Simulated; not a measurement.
# Molecular dynamics, with input and output: H$_{14}$SO$_{6}$ (part 3 of 3)

The same run, continued: H$_{14}$SO$_{6}$ (disordered cell, 21 atoms in the cell); DFT PBE-D3(BJ), scalar-relativistic, plane waves, PAW, no spin polarisation; cutoff 420 eV, 1×1×1 k-mesh, Fermi–Dirac smearing of 0.02 eV. It belongs to a series of runs on one base structure; here: dynamics from the start.

Geometry of the input (Å; fractional positions):
```
6.7824  0.0000  0.0000
0.0000  6.7824  0.0000
0.0000  0.0000  6.7824
O  0.9005  0.3107  0.9113
H  0.9669  0.3932  0.8087
H  1.0145  0.2391  0.9671
O  0.4684  0.9414  0.4515
H  0.4486  1.0303  0.3401
H  0.3374  0.8880  0.4787
O  1.0178  1.0504  0.5791
H  0.9234  1.0942  0.6802
H  0.9460  0.9499  0.5003
O  0.8125  0.7428  0.3867
H  0.6776  0.7921  0.4145
H  0.8032  0.6938  0.2517
O  0.0799  0.4783  0.5749
H  -0.0236  0.5561  0.5098
H  0.0665  0.3449  0.5217
O  0.2547  0.0851  0.9501
H  0.2203  0.0486  0.8145
H  0.3476  0.1960  0.9364
S  0.5153  0.5152  1.0346
H  0.3663  0.6422  0.9918
H  0.6049  0.5486  0.8596
```

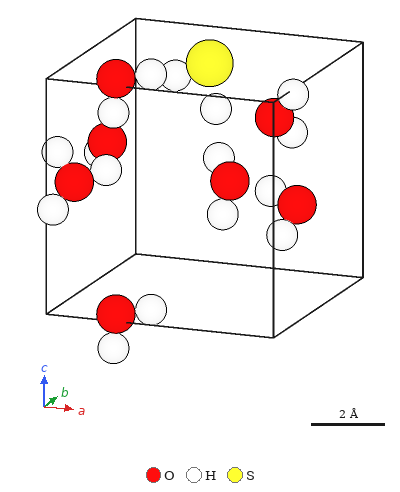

The geometry at step 229 of the log (spheres-only view of the cell of the calculation, seen slightly off an axis).

### Trajectory as extended XYZ, continued
```
21
Lattice="6.7824 0.0000 0.0000 0.0000 6.7824 0.0000 0.0000 0.0000 6.7824" Properties=species:S:1:pos:R:3:forces:R:3 step=157 time_fs=78.5 energy=-4531.62942 temperature=305.9
O     6.0712    1.8983    6.0631   -0.0357   0.4783  -0.6401
H     6.4799    2.5963    5.4477   -0.2372  -0.6170   0.3866
H     6.7785    1.5732    6.6417    0.2778  -0.0058  -0.0405
O     3.1013    6.0969    2.7370   -0.3908   0.6278   1.6547
H     2.7614    6.1990    1.8457   -0.3903   0.2763  -0.5856
H     2.5141    6.6363    3.3514    0.5887  -0.6299  -1.0559
O     7.5037    7.3167    3.8719    0.5592  -0.8560  -1.2128
H     6.7826    7.5463    4.4836   -0.4647  -0.0345   0.2601
H     7.1851    6.6667    3.1841   -0.1617   0.6695   1.0627
O     5.4396    4.8361    2.6329    0.4460   0.4737   0.4113
H     4.6998    5.3835    2.9848   -0.1874  -0.1477  -0.1290
H     5.1979    4.7547    1.7080   -0.1985  -0.3001  -0.5977
O     0.3328    3.3649    4.0263    0.3310  -0.2447  -0.2672
H    -0.2631    3.7654    3.3537   -0.4052   0.5203   0.3130
H     0.7012    2.6156    3.5249    0.2040  -0.2033   0.3681
O     1.8093    0.3833    6.7527   -0.0103  -0.9091  -0.8696
H     1.8787    0.0284    5.8262   -0.5200   0.1548   0.7648
H     2.4659    1.0817    6.6934    0.5312   0.8024   0.2132
S     3.4466    3.4605    6.8491    1.3084   0.2231  -0.4790
H     2.4593    4.3273    6.7901   -0.9686   0.5366   0.1061
H     4.1681    4.3218    6.0329   -0.2760  -0.8148   0.3366
21
Lattice="6.7824 0.0000 0.0000 0.0000 6.7824 0.0000 0.0000 0.0000 6.7824" Properties=species:S:1:pos:R:3:forces:R:3 step=171 time_fs=85.5 energy=-4531.64254 temperature=297.3
O     6.0787    1.8440    6.0466   -0.4562  -0.2482   0.0786
H     6.3725    2.5501    5.4309    0.1886   0.3064  -0.4614
H     6.8579    1.6822    6.5930    0.2594  -0.2810   0.2775
O     3.0788    6.1100    2.6938   -0.9155   0.8751  -0.3229
H     2.6650    6.2230    1.7925    0.4858  -0.1030   0.6931
H     2.5670    6.7588    3.2464    0.3528  -0.6121  -0.4182
O     7.5223    7.3243    3.8463   -0.3756  -0.9342  -0.3711
H     6.8297    7.3825    4.5317   -0.0654   0.5997   0.5897
H     7.1384    6.5980    3.3012    0.4052   0.2464  -0.1064
O     5.4598    4.8696    2.5779    0.8262  -0.0484   0.0033
H     4.7730    5.4246    2.9628   -0.8173   0.4480   0.4191
H     5.0810    4.7662    1.6955    0.0240  -0.4210  -0.4453
O     0.3526    3.3653    4.0419   -0.5943   1.0730   0.6079
H    -0.3687    3.7551    3.4564    0.8340  -0.5848   0.0524
H     0.7542    2.5590    3.7047   -0.2650  -0.3171  -0.6425
O     1.8556    0.3528    6.7835    0.1683  -0.2744  -1.2635
H     1.8965    0.0636    5.8149   -0.1613   0.5452   1.4712
H     2.3692    1.1889    6.7915    0.0778  -0.1954  -0.1465
S     3.4307    3.4507    6.8303   -1.1285   0.5533   0.0647
H     2.3669    4.2646    6.4265    0.5573  -0.6548   0.5017
H     4.1721    4.1120    5.9553    0.5998   0.0273  -0.5815
21
Lattice="6.7824 0.0000 0.0000 0.0000 6.7824 0.0000 0.0000 0.0000 6.7824" Properties=species:S:1:pos:R:3:forces:R:3 step=186 time_fs=93.0 energy=-4531.75267 temperature=361.2
O     6.0996    1.7884    6.0039   -0.0995  -0.8265   0.5690
H     6.2705    2.4621    5.3161    0.5603   0.5721  -0.1079
H     6.9048    1.7115    6.5618   -0.3936   0.0755  -0.3642
O     3.0498    6.1078    2.6464    0.3622  -0.4416  -0.5379
H     2.6996    6.2000    1.7293    0.1229   0.1913   0.4264
H     2.6377    6.7907    3.1839   -0.5028   0.3268   0.0823
O     7.5147    7.2888    3.8020    0.2493   0.5655   0.8032
H     6.9318    7.4253    4.5933   -0.0739  -0.0881  -0.2940
H     7.1555    6.5502    3.3023   -0.3667  -0.4949  -0.2708
O     5.4871    4.9101    2.5124   -0.5041   0.1712   0.0630
H     4.7508    5.4529    2.9115    0.2557  -0.2734  -0.2856
H     5.0119    4.6130    1.7059    0.3045  -0.0268   0.1123
O     0.3881    3.3676    4.0828   -0.7993   0.1593  -0.5147
H    -0.3019    3.6295    3.3989    0.5966   0.2707   0.5723
H     0.6936    2.4953    3.7842    0.1664  -0.1688  -0.2549
O     1.9030    0.3207    6.8117   -0.1229   0.2073  -0.6601
H     1.8606    0.1707    5.8361   -0.0206  -0.1249   0.6027
H     2.2954    1.2150    6.8495    0.3165  -0.0264   0.0761
S     3.4217    3.4730    6.7999    0.1937   0.2476  -0.6235
H     2.3472    4.0744    6.2199    0.0828   0.0354   0.1901
H     4.2190    3.8631    5.7486   -0.3275  -0.3513   0.4161
21
Lattice="6.7824 0.0000 0.0000 0.0000 6.7824 0.0000 0.0000 0.0000 6.7824" Properties=species:S:1:pos:R:3:forces:R:3 step=200 time_fs=100.0 energy=-4531.73406 temperature=340.0
O     6.1159    1.7290    5.9660    0.1783   0.5924  -1.1047
H     6.3005    2.4241    5.2209    0.0651  -0.5307   1.2923
H     6.9000    1.7680    6.5486   -0.1865  -0.0978  -0.1678
O     3.0466    6.1026    2.6125    0.4100  -0.3337  -0.1251
H     2.7649    6.2097    1.6840   -0.0369   0.0847  -0.0984
H     2.6031    6.8054    3.0997   -0.4369   0.2231   0.2380
O     7.5060    7.2480    3.7760   -0.0695   1.3878   1.8058
H     6.8924    7.4663    4.5664    0.5577  -0.5124  -0.9700
H     7.1173    6.5376    3.2770   -0.6575  -0.8268  -0.5150
O     5.4880    4.9479    2.4748    0.1378   0.2431   0.8992
H     4.7171    5.4414    2.8721    0.2251  -0.1772  -0.4016
H     5.0503    4.5001    1.7435   -0.1484  -0.1848  -0.5457
O     0.4138    3.3627    4.1226   -0.1061  -0.5897  -0.3252
H    -0.1715    3.7429    3.4153    0.1287   0.0920   0.2257
H     0.7201    2.4802    3.7926   -0.1357   0.6334  -0.2007
O     1.9384    0.2978    6.8344    0.3366   0.8414   2.3041
H     1.8462    0.1832    5.9088   -0.0519  -0.1686  -1.8570
H     2.4179    1.1530    6.9751   -0.1383  -0.5365  -0.4518
S     3.4331    3.5147    6.7602   -0.1810  -0.2007   0.1262
H     2.2980    3.9753    6.1684    0.2334   0.1020  -0.0234
H     4.1701    3.5422    5.6330   -0.1242  -0.0409  -0.1049
21
Lattice="6.7824 0.0000 0.0000 0.0000 6.7824 0.0000 0.0000 0.0000 6.7824" Properties=species:S:1:pos:R:3:forces:R:3 step=214 time_fs=107.0 energy=-4531.70627 temperature=314.6
O     6.1283    1.6754    5.9191   -0.8742   0.6192  -1.3548
H     6.4132    2.4294    5.3221   -0.4914  -0.1979  -0.2336
H     6.8402    1.7483    6.5270    1.2689  -0.5211   1.6238
O     3.0641    6.0975    2.6014    0.1372  -0.0584  -0.5985
H     2.8364    6.1718    1.6430    0.0368  -0.0529   0.4003
H     2.5817    6.8299    3.0114   -0.3028  -0.0197   0.2538
O     7.5022    7.2196    3.7820    0.2422  -0.9054  -1.6563
H     6.8674    7.3045    4.4781   -0.9725   0.7627   1.8382
H     7.0014    6.5685    3.2286    0.7108   0.2787  -0.1859
O     5.4980    4.9682    2.4556    0.5844  -0.4626   0.0275
H     4.6929    5.3888    2.8317   -0.3206   0.0407  -0.3480
H     5.1735    4.4253    1.7043    0.0480   0.4684   0.3381
O     0.4360    3.3831    4.1353    0.6858  -0.8223   0.0747
H    -0.0270    3.9326    3.4820   -0.5024   0.3246  -0.3453
H     0.7618    2.5864    3.6476   -0.2937   0.5166   0.2453
O     1.9544    0.3043    6.8751    0.8238   0.8591   2.2538
H     1.8895    0.2600    5.9435   -0.1854  -0.2997  -2.0757
H     2.6426    1.0078    7.0211   -0.5795  -0.3745  -0.2181
S     3.4530    3.5471    6.7174   -0.0356  -0.2766  -0.5114
H     2.3013    3.9335    6.1016    0.1616   0.0749   0.0992
H     4.0488    3.2582    5.5239   -0.1413   0.0462   0.3728
21
Lattice="6.7824 0.0000 0.0000 0.0000 6.7824 0.0000 0.0000 0.0000 6.7824" Properties=species:S:1:pos:R:3:forces:R:3 step=229 time_fs=114.5 energy=-4531.67164 temperature=307.7
O     6.1643    1.6463    5.8654   -2.0590  -1.6722  -0.2776
H     6.4060    2.3551    5.2779    0.8741   1.4908  -0.7012
H     6.7450    1.5861    6.6006    1.2336   0.1240   1.1052
O     3.0728    6.1139    2.5821   -0.5056   0.4097  -1.0212
H     2.8554    6.1236    1.5951   -0.0278   0.1933   1.4488
H     2.4784    6.7912    3.0097    0.3585  -0.7912  -0.3954
O     7.4508    7.2091    3.7628    1.0419  -0.4353  -1.8547
H     6.9148    7.2966    4.5546   -1.0516   0.0186   0.6337
H     7.0541    6.5954    3.0871   -0.0666   0.5025   1.0785
O     5.5248    4.9769    2.4388   -0.1905  -0.1273   0.1041
H     4.6111    5.2985    2.6598    0.2037   0.3948   0.2637
H     5.3079    4.4007    1.6887    0.3205  -0.0771  -0.1977
O     0.4796    3.4067    4.1357    0.0772   0.2437   0.4490
H    -0.0096    4.0774    3.6156   -0.2116  -0.1596  -0.2377
H     0.7259    2.6896    3.5357   -0.0169  -0.1554  -0.2486
O     1.9614    0.2997    6.9072    1.1428   0.6915  -0.4541
H     1.9049    0.2552    5.9303   -0.2953  -0.3469   0.1511
H     2.7940    0.8479    6.9741   -0.8550  -0.1952   0.2295
S     3.4693    3.5716    6.6655    0.3718  -0.1810   0.5459
H     2.3129    3.9110    6.1083   -0.6205   0.2707  -0.2432
H     3.8813    3.0053    5.5343    0.2762  -0.1985  -0.3781
21
Lattice="6.7824 0.0000 0.0000 0.0000 6.7824 0.0000 0.0000 0.0000 6.7824" Properties=species:S:1:pos:R:3:forces:R:3 step=243 time_fs=121.5 energy=-4531.61758 temperature=333.6
O     6.1873    1.6019    5.8210    1.8314   0.7294   1.0841
H     6.6242    2.3939    5.3109   -0.6481  -0.8521   0.4210
H     6.8251    1.4806    6.6147   -1.1968   0.0679  -1.5163
O     3.0798    6.1456    2.5667   -0.6084   0.6210   0.7135
H     2.8292    6.1986    1.6270   -0.3727   0.0140   0.0293
H     2.3722    6.6756    3.0639    0.8345  -0.8119  -0.6308
O     7.4083    7.2348    3.7274   -0.3830  -0.2440   0.6492
H     6.8293    7.3620    4.5740    0.5759   0.0420  -1.1852
H     6.9721    6.5717    3.1492   -0.1527   0.1754   0.3497
O     5.5332    4.9616    2.4302    0.4922   0.6177   1.1449
H     4.6283    5.3493    2.5602    0.0389  -0.1465  -0.1477
H     5.5372    4.4167    1.6484   -0.3280  -0.3070  -0.6815
O     0.5226    3.4191    4.1562   -0.5669   1.1490   0.2696
H    -0.0767    4.1300    3.7814    0.3348  -0.7206   0.1286
H     0.6589    2.8139    3.4219    0.1112  -0.4835  -0.3204
O     1.9861    0.2973    6.9301   -0.4486  -0.6148  -2.0094
H     1.8779    0.0897    5.9194    0.5987   0.6233   2.3535
H     2.8297    0.7736    7.0619   -0.2245   0.2279  -0.5664
S     3.5013    3.5903    6.6266   -0.7317   0.0472  -0.4099
H     2.2484    4.0233    6.1609    1.0842  -0.5062   0.1369
H     3.7852    2.7510    5.5863   -0.2404   0.3719   0.1874
21
Lattice="6.7824 0.0000 0.0000 0.0000 6.7824 0.0000 0.0000 0.0000 6.7824" Properties=species:S:1:pos:R:3:forces:R:3 step=257 time_fs=128.5 energy=-4531.68446 temperature=335.8
O     6.2285    1.5723    5.7901    1.0710  -0.4145   1.6941
H     6.7340    2.3279    5.3930   -0.2335   0.2526  -0.2898
H     6.8586    1.2800    6.5330   -1.0500   0.3102  -1.1203
O     3.0882    6.1657    2.5555    0.0356   0.0434   0.5148
H     2.7488    6.3045    1.6624   -0.3483  -0.0205  -0.4688
H     2.3551    6.5030    3.1190    0.1680  -0.0923  -0.0352
O     7.3714    7.2557    3.6891    0.2120   0.0348   0.2649
H     6.7913    7.5058    4.4543    0.3415   0.5219   0.4119
H     6.8163    6.5567    3.3492   -0.3168  -0.9624  -1.0555
O     5.5376    4.9441    2.4464    0.3991   0.1606   0.3676
H     4.6527    5.3656    2.4286   -0.4274   0.1856   0.4342
H     5.5620    4.4595    1.6176    0.1431  -0.2723  -0.4014
O     0.5781    3.4283    4.1790   -0.9120   1.1672  -0.0856
H    -0.1280    4.0910    3.9286    0.4910  -0.3102   0.3938
H     0.5615    2.9359    3.3521    0.4289  -0.7729  -0.2590
O     2.0037    0.2883    6.9237    0.0565  -0.2433  -0.9785
H     1.9517    0.0080    5.9715    0.0152   0.1919   0.8083
H     2.8344    0.8003    6.9652   -0.1986   0.2600  -0.0636
S     3.5314    3.5921    6.5929    1.2102  -0.5526   0.4811
H     2.3821    4.0354    6.1707   -1.2390   0.4868  -0.4462
H     3.5471    2.6262    5.6567    0.1535   0.0259  -0.1665
21
Lattice="6.7824 0.0000 0.0000 0.0000 6.7824 0.0000 0.0000 0.0000 6.7824" Properties=species:S:1:pos:R:3:forces:R:3 step=271 time_fs=135.5 energy=-4531.55070 temperature=256.2
O     6.2605    1.5533    5.7809   -2.2461   0.7743  -1.2217
H     6.7293    2.3299    5.4110    0.5043   0.4269   0.1919
H     6.7667    1.0740    6.3970    1.6099  -0.6894   1.5653
O     3.1009    6.1590    2.5421   -0.6767   0.1087  -0.7077
H     2.6109    6.3279    1.6834    0.5328  -0.1280   0.7198
H     2.4030    6.3136    3.2125    0.1347   0.0638  -0.1120
O     7.3127    7.2758    3.6657    1.1110  -0.1675  -0.6753
H     6.8326    7.6861    4.4238   -0.5170  -0.5940   0.1317
H     6.8277    6.5144    3.3120   -0.4942   0.0404  -0.0092
O     5.5521    4.9440    2.4352   -0.1519   0.0182  -0.1356
H     4.6256    5.3138    2.4372    0.1570   0.0059   0.2455
H     5.5938    4.4510    1.5958    0.0782   0.1024   0.2198
O     0.6087    3.4358    4.1910    0.4749  -1.2396  -0.6536
H    -0.1116    4.0556    4.0620   -0.6758   0.5781  -0.4613
H     0.5491    2.8423    3.3818    0.1790   0.7085   1.1255
O     2.0105    0.2857    6.8958   -0.0170   0.3943   0.9427
H     1.9946   -0.0711    6.0151   -0.0161  -0.4484  -1.0687
H     2.6995    0.9751    6.8676   -0.1166   0.1470   0.0820
S     3.5571    3.5933    6.5724   -1.6774   0.0696  -1.0662
H     2.3185    4.1505    6.1045    1.4430  -0.5794   0.6454
H     3.3977    2.6092    5.6285    0.3639   0.4082   0.2415
21
Lattice="6.7824 0.0000 0.0000 0.0000 6.7824 0.0000 0.0000 0.0000 6.7824" Properties=species:S:1:pos:R:3:forces:R:3 step=286 time_fs=143.0 energy=-4531.49871 temperature=248.8
O     6.2533    1.5349    5.7644    0.4632   2.3768  -0.5199
H     6.8490    2.3774    5.5561   -1.3576  -1.4854   0.0284
H     6.8090    1.0189    6.3454    0.6024  -0.6051   0.8607
O     3.0996    6.1522    2.5273   -0.3544  -0.2179  -0.3398
H     2.5346    6.2400    1.7068    0.5096   0.1947   0.8022
H     2.4861    6.1478    3.2886   -0.1073   0.1400  -0.4775
O     7.2678    7.2990    3.6225   -1.6250  -0.8045   0.7459
H     6.6733    7.6386    4.4305    1.1184  -0.5191  -1.1925
H     6.7150    6.5252    3.2922    0.7188   0.9881  -0.0360
O     5.5488    4.9793    2.4124    0.0869   0.1325   0.5854
H     4.6007    5.2768    2.5102    0.1607  -0.0186  -0.2918
H     5.5894    4.3830    1.6529   -0.1636   0.0201  -0.0564
O     0.6515    3.4732    4.2005    0.8781  -1.3030   0.0251
H    -0.0826    4.0617    4.0107   -0.6842   0.2974  -0.6805
H     0.6273    2.7268    3.5313   -0.1391   0.9165   0.7181
O     2.0172    0.2847    6.8711   -0.0662   0.8863   0.6495
H     2.0734   -0.1565    6.0244    0.1058  -0.1020  -0.7528
H     2.4458    1.1748    6.7642   -0.2288  -0.7568   0.1192
S     3.5676    3.5842    6.5512    1.4774  -1.3030   0.3519
H     2.5020    4.1686    6.1319   -1.6399   0.9057  -0.6020
H     3.4532    2.6498    5.5676    0.2449   0.2574   0.0629
21
Lattice="6.7824 0.0000 0.0000 0.0000 6.7824 0.0000 0.0000 0.0000 6.7824" Properties=species:S:1:pos:R:3:forces:R:3 step=300 time_fs=150.0 energy=-4531.63442 temperature=253.5
O     6.2534    1.5467    5.7529    1.5289  -0.7752   1.8004
H     6.9069    2.2801    5.6170   -0.6700   0.2262  -0.3440
H     6.8320    0.9555    6.3610   -1.2207   0.7486  -0.8718
O     3.1087    6.1485    2.5104    0.0027  -0.2644   0.3795
H     2.5087    6.2420    1.7536    0.0599   0.3119  -0.4404
H     2.4914    6.0657    3.2556   -0.0699   0.0610   0.0498
O     7.2207    7.3011    3.5814   -0.0854  -1.3786  -1.3087
H     6.6894    7.5398    4.3646   -0.3446   0.1519   0.4827
H     6.7048    6.5538    3.1492    0.5665   0.9413   0.3049
O     5.5505    5.0079    2.4296    0.7147  -0.6106  -0.0794
H     4.6203    5.2862    2.4610   -0.8766   0.6478   0.2985
H     5.5098    4.3581    1.7076    0.3637   0.0054  -0.0130
O     0.6837    3.5260    4.2158   -0.5309   0.1342  -0.1924
H    -0.1158    4.0078    3.8743    0.4826  -0.1322   0.1227
H     0.6438    2.6882    3.7128    0.1845   0.0078  -0.1002
O     2.0030    0.2899    6.8438   -0.0037   0.2549  -0.8457
H     2.2625   -0.1195    5.9864   -0.2312   0.1955   0.5017
H     2.2628    1.2331    6.7100    0.0947  -0.3542   0.3939
S     3.5850    3.5563    6.5227   -1.0294   0.6216  -0.1488
H     2.4537    4.2760    6.0651    1.0461  -0.8864   0.2798
H     3.5960    2.7016    5.4846    0.0182   0.0935  -0.2695
```

### Key numbers

| quantity | value |
| --- | --- |
| outcome | finished |
| mean temperature over the second half | 313 K |
| trajectory | 300 steps, 150 fs |
| ensemble | nvt_langevin |
| temperature in the input | 350.0 K |
| time step | 0.5 fs |
| electrons treated | 56 |
| potential energy (free energy of the electrons) (last step) | −4531.6344 eV |
| Fermi energy (last step) | −1.379 eV |
| largest force (length of the vector) (last step) | 2.486 eV/Å |
| wall time | 5.6 min |
| peak memory | 0.35 GiB |

### Remarks

The input asks for low accuracy. The k-point mesh may be coarse for a cell of this size, so the results may not be converged. So short a trajectory is not equilibrated. The logged temperature at the start can lie below the typed one, since it is counted over all degrees of freedom.
